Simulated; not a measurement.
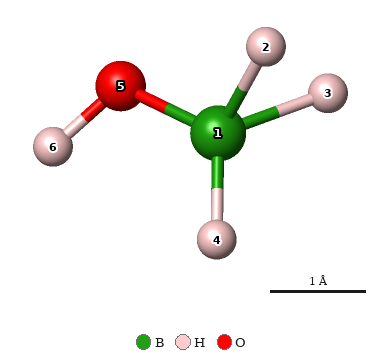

Figure 1. The structure as given in the input (ball-and-stick view, seen at a tilt; atoms are numbered from 1 in the order of the input).

## Run report: BH4O, nudged elastic band

BH4O, multiplicity 2, computed with UKS B3LYP-D4/def2-SVP.

One setting was made poor on purpose. It belongs to a series of runs on one base structure; here: band between the two ends. Figures and captions count atoms from 1; the log counts them from 0 in places.

## What the program printed
```
Engine: dft, aarch64-unknown-linux-gnu
Functional definition: B3LYP
  parameter a0 = 0.2
  parameter ax = 0.72
  parameter ac = 0.81
  exchange = (1 - a0 - ax)*slater_x + ax*b88_x + a0*exact_x
  correlation = (1 - ac)*vwn_rpa_c + ac*lyp_c
523 factors; integrals over basis functions are off by at most 3.4e-4 eV
mean field evaluation 1: about -2781.5137 eV, gradient 3.0e1 eV
mean field evaluation 2: about -2773.5878 eV, gradient 5.4e1 eV
mean field evaluation 4: about -2785.1335 eV, gradient 1.3e0 eV
mean field evaluation 8: about -2785.1651 eV, gradient 2.1e-2 eV
mean field -2785.16506719 eV, -102.3529283664 hartree, gradient 8.6e-5 eV, S^2 0.754009; 0 other end points of the search recorded, 0 dependent functions left out
the calculation of the forces begins
reference -2785.16525498 eV, -102.3529352677 hartree; 9, 8 occupied and 39, 40 virtual orbitals, 523 factors
525 factors; integrals over basis functions are off by at most 9.0e-4 eV
mean field evaluation 16: about -2781.0454 eV, gradient 2.6e1 eV
mean field -2784.03089567 eV, -102.3112483321 hartree, gradient 3.0e-5 eV, S^2 0.751820; 0 other end points of the search recorded, 0 dependent functions left out
[... from here on the field's lines of each further geometry are left out, up to the last ...]
NEB iter   1: max|band force component| = 4.633e0 eV/Å  barrier→ = 2.7409 eV  barrier← = 1.6050 eV  Δτ_max = 0.1075 Å  (195 SCF iters)
NEB iter   2: max|band force component| = 1.435e0 eV/Å  barrier→ = 2.3032 eV  barrier← = 1.1673 eV  Δτ_max = 0.1986 Å  (150 SCF iters)
NEB iter   3: max|band force component| = 1.309e0 eV/Å  barrier→ = 2.0260 eV  barrier← = 0.8900 eV  Δτ_max = 0.1623 Å  (157 SCF iters)
NEB iter   4: max|band force component| = 1.858e0 eV/Å  barrier→ = 1.6493 eV  barrier← = 0.5134 eV  Δτ_max = 0.0817 Å  (155 SCF iters)
NEB iter   5: max|band force component| = 1.241e0 eV/Å  barrier→ = 1.5091 eV  barrier← = 0.3731 eV  Δτ_max = 0.1654 Å  (150 SCF iters)
NEB iter   6: max|band force component| = 1.193e0 eV/Å  barrier→ = 1.2121 eV  barrier← = 0.0762 eV  Δτ_max = 0.1684 Å  (147 SCF iters)
NEB iter   7: max|band force component| = 1.184e0 eV/Å  barrier→ = 1.2742 eV  barrier← = 0.1383 eV  Δτ_max = 0.1663 Å  (142 SCF iters)
NEB iter   8: max|band force component| = 8.112e-1 eV/Å  barrier→ = 1.3473 eV  barrier← = 0.2114 eV  Δτ_max = 0.1647 Å  (146 SCF iters)
NEB iter   9: max|band force component| = 7.321e-1 eV/Å  barrier→ = 1.2910 eV  barrier← = 0.1551 eV  Δτ_max = 0.1639 Å  (147 SCF iters)
NEB iter  10: max|band force component| = 8.537e-1 eV/Å  barrier→ = 1.2253 eV  barrier← = 0.0894 eV  Δτ_max = 0.0829 Å  (144 SCF iters)
NEB iter  11: max|band force component| = 5.722e-1 eV/Å  barrier→ = 1.2108 eV  barrier← = 0.0749 eV  Δτ_max = 0.0831 Å  (144 SCF iters)
NEB iter  12: max|band force component| = 3.232e-1 eV/Å  barrier→ = 1.2026 eV  barrier← = 0.0667 eV  CI = image 5  Δτ_max = 0.0826 Å  (144 SCF iters)
NEB iter  13: max|band force component| = 2.197e-1 eV/Å  barrier→ = 1.2055 eV  barrier← = 0.0696 eV  CI = image 5  Δτ_max = 0.0826 Å  (148 SCF iters)
NEB iter  14: max|band force component| = 1.423e-1 eV/Å  barrier→ = 1.2095 eV  barrier← = 0.0735 eV  CI = image 5  Δτ_max = 0.0744 Å  (141 SCF iters)
NEB iter  15: max|band force component| = 8.744e-2 eV/Å  barrier→ = 1.2123 eV  barrier← = 0.0763 eV  CI = image 5  Δτ_max = 0.0536 Å  (145 SCF iters)
NEB iter  16: max|band force component| = 5.547e-2 eV/Å  barrier→ = 1.2121 eV  barrier← = 0.0762 eV  CI = image 5  Δτ_max = 0.0248 Å  (130 SCF iters)
NEB iter  17: max|band force component| = 1.194e-1 eV/Å  barrier→ = 1.2117 eV  barrier← = 0.0758 eV  CI = image 5  Δτ_max = 0.0124 Å  (132 SCF iters)
NEB iter  18: max|band force component| = 9.601e-2 eV/Å  barrier→ = 1.2117 eV  barrier← = 0.0757 eV  CI = image 5  Δτ_max = 0.0062 Å  (127 SCF iters)
the calculation of the forces begins
reference -2783.98356657 eV, -102.3095090196 hartree; 9, 8 occupied and 39, 40 virtual orbitals, 525 factors
525 factors; integrals over basis functions are off by at most 1.1e-3 eV
mean field -2783.95477070 eV, -102.3084507909 hartree, gradient 1.3e-5 eV, S^2 0.751968; 1 other end points of the search recorded, 0 dependent functions left out
the calculation of the forces begins
reference -2783.95496508 eV, -102.3084579344 hartree; 9, 8 occupied and 39, 40 virtual orbitals, 525 factors
NEB iter  19: max|band force component| = 4.699e-2 eV/Å  barrier→ = 1.2116 eV  barrier← = 0.0757 eV  CI = image 5  Δτ_max = 0.0000 Å  (243 SCF iters)
```

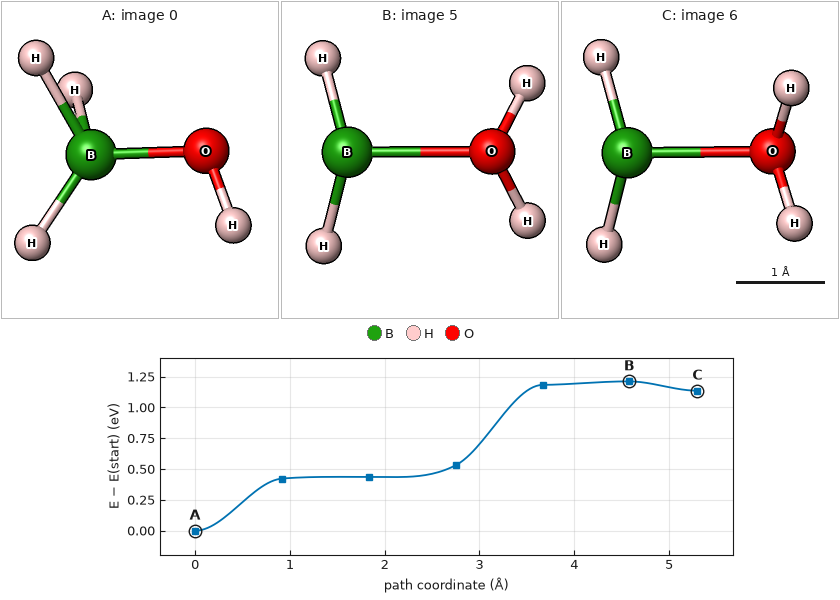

Figure 2. Images of the last band (counted from 0; ball-and-stick, seen on its broad side) above the energy along the path; the line is a cubic interpolation that uses the forces. The highest image is number 5, 1.212 eV above the start and 0.076 eV above the end (the climbing image); the end lies 1.136 eV above the start. The path is 5.30 Å long. The band converged in 19 iterations.

```
Total energy: -2784.02392503 eV, -102.3109921657 hartree
Atom 0 at    -0.310986     0.587178     0.540960 Å, force    -0.001704     0.002614    -0.002432 eV/Å
Atom 1 at     0.994865    -0.845646     1.596363 Å, force     0.003308     0.004147    -0.001823 eV/Å
Atom 2 at     0.565035     0.508672    -0.288846 Å, force     0.001136    -0.000089     0.002035 eV/Å
Atom 3 at    -1.465429     0.284744     0.345376 Å, force     0.000970    -0.001310     0.001081 eV/Å
Atom 4 at     0.192279    -0.346985     1.819602 Å, force    -0.000687    -0.011029    -0.001618 eV/Å
Atom 5 at    -0.490165    -0.989064     2.073643 Å, force    -0.003024     0.005667     0.002758 eV/Å
Dipole moment:     0.259288    -0.890619     0.530644 e Å
this run last wrote the band of iteration 19 to [file]
```

## The last band as extended XYZ (Å, eV, eV/Å)
```
6
Properties=species:S:1:pos:R:3:forces:R:3 image=0 energy=-2785.23533
B    -0.0940   -0.2063    0.7707   -0.0114  -0.0077  -0.0203
H     0.8940   -0.9938    0.4918    0.0034   0.0006   0.0033
H     0.8381    0.3695    0.0819    0.0003   0.0023   0.0114
H    -1.1220   -0.4267    0.1744    0.0041   0.0040   0.0141
O    -0.0730    0.1900    2.0944   -0.0073   0.0011  -0.0016
H    -0.9575    0.2662    2.4738    0.0108  -0.0002  -0.0068
6
Properties=species:S:1:pos:R:3:forces:R:3 image=1 energy=-2784.81238
B    -0.1619    0.1952    0.7214    0.0327  -0.0478  -0.0016
H     1.0117   -1.5959    0.5088   -0.0191   0.0421  -0.0223
H     0.7086    0.7557    0.1004    0.0145  -0.0125   0.0001
H    -1.0619   -0.4090    0.1768   -0.0040  -0.0064   0.0006
O    -0.1389    0.3470    2.0657   -0.0189   0.0227   0.0077
H    -0.8719   -0.0941    2.5140   -0.0052   0.0019   0.0155
6
Properties=species:S:1:pos:R:3:forces:R:3 image=2 energy=-2784.79828
B    -0.3158    0.3725    0.6533   -0.0385   0.0349  -0.0029
H     1.5088   -2.0487    0.8699    0.0027  -0.0047  -0.0054
H     0.4390    1.0900    0.0456    0.0191  -0.0019   0.0003
H    -1.1872   -0.2670    0.1057    0.0109  -0.0189  -0.0298
O    -0.1643    0.3225    1.9917    0.0015  -0.0216  -0.0086
H    -0.7949   -0.2703    2.4209    0.0044   0.0121   0.0464
6
Properties=species:S:1:pos:R:3:forces:R:3 image=3 energy=-2784.70309
B    -0.3196    0.3623    0.5449    0.0649  -0.1179  -0.0028
H     1.1860   -1.7073    1.4446    0.2022  -0.2941  -0.0230
H     0.4284    1.0512   -0.1029   -0.0571   0.0708   0.0215
H    -1.3333   -0.1127    0.0843   -0.0381   0.0430   0.0107
O     0.0577    0.0989    1.8164   -0.1080   0.2380   0.0255
H    -0.5336   -0.4936    2.2997   -0.0639   0.0602  -0.0318
6
Properties=species:S:1:pos:R:3:forces:R:3 image=4 energy=-2784.05211
B    -0.3404    0.5276    0.5188   -0.0007   0.0023   0.0009
H     0.6943   -1.1907    1.4840   -0.0026  -0.0055  -0.0026
H     0.6074    0.8830   -0.1367    0.0000   0.0030   0.0032
H    -1.3006   -0.0680    0.0820    0.0039  -0.0060   0.0012
O     0.2751   -0.3581    1.7701   -0.0007   0.0006  -0.0064
H    -0.4501   -0.5949    2.3689   -0.0001   0.0056   0.0037
6
Properties=species:S:1:pos:R:3:forces:R:3 image=5 energy=-2784.02373
B    -0.3110    0.5872    0.5410   -0.0017   0.0026  -0.0024
H     0.9949   -0.8456    1.5964    0.0033   0.0041  -0.0018
H     0.5650    0.5087   -0.2888    0.0011  -0.0001   0.0020
H    -1.4654    0.2847    0.3454    0.0010  -0.0013   0.0011
O     0.1923   -0.3470    1.8196   -0.0007  -0.0110  -0.0016
H    -0.4902   -0.9891    2.0736   -0.0030   0.0057   0.0028
6
Properties=species:S:1:pos:R:3:forces:R:3 image=6 energy=-2784.09941
B    -0.2972    0.5112    0.5578   -0.0049   0.0027  -0.0018
H     1.0324   -0.6469    1.7998    0.0024  -0.0030  -0.0021
H     0.5380    0.6140   -0.3084    0.0003  -0.0008   0.0057
H    -1.4824    0.3933    0.3570    0.0038  -0.0036  -0.0001
O     0.1417   -0.8195    1.4550    0.0009   0.0006  -0.0067
H    -0.4470   -0.8532    2.2259   -0.0026   0.0042   0.0050
```

This output came from the following input.

## Input
```yaml
crystal:
  periodic: [false, false, false]
  atoms:
    - { symbol: B, position_ang: [-0.09398, -0.206294, 0.770718] }
    - { symbol: H, position_ang: [0.893987, -0.993752, 0.491827] }
    - { symbol: H, position_ang: [0.838051, 0.369463, 0.081914] }
    - { symbol: H, position_ang: [-1.122022, -0.426701, 0.174434] }
    - { symbol: O, position_ang: [-0.072968, 0.190013, 2.094362] }
    - { symbol: H, position_ang: [-0.957469, 0.266171, 2.473843] }
magnetization:
  spin_polarized: true
  initial_magnetization: 1
basis:
  gaussian: { orbitals: def2-SVP }
hamiltonian:
  xc: b3lyp
  dispersion: d4
neb:
  order_check: false
  images: 5
  f_tol: 0.05
  max_iterations: 60
  initial_path: linear
  final_atoms:
    - { symbol: B, position_ang: [-0.23748585, 0.18781923, 0.27784092] }
    - { symbol: H, position_ang: [0.95898562, -0.18865598, 2.0322959] }
    - { symbol: H, position_ang: [0.64819648, -0.1838996, -0.45405205] }
    - { symbol: H, position_ang: [-1.41446482, 0.00362093, 0.07851074] }
    - { symbol: O, position_ang: [0.08068038, -0.49885704, 1.75956815] }
    - { symbol: H, position_ang: [-0.55031281, -0.12112754, 2.39293434] }
```

Launch command:
```bash
dft run input.yaml --threads 1 --pin off --max-ram 2048MiB --backend cpu --events-out ev --progress --plain --runs-dir out
```

## Key numbers

- outcome: converged
- highest image above the start: 1.212 eV
- highest image above the end: 0.076 eV
- hardware: 1 thread of Arm Neoverse V2, 24 GiB of memory available, shared host
- wall time: 1.9 min
- peak memory: 0.11 GiB

## Remarks

A deliberately poor setting: straight start. Whether the highest image is a saddle point, and of what order, was not checked.
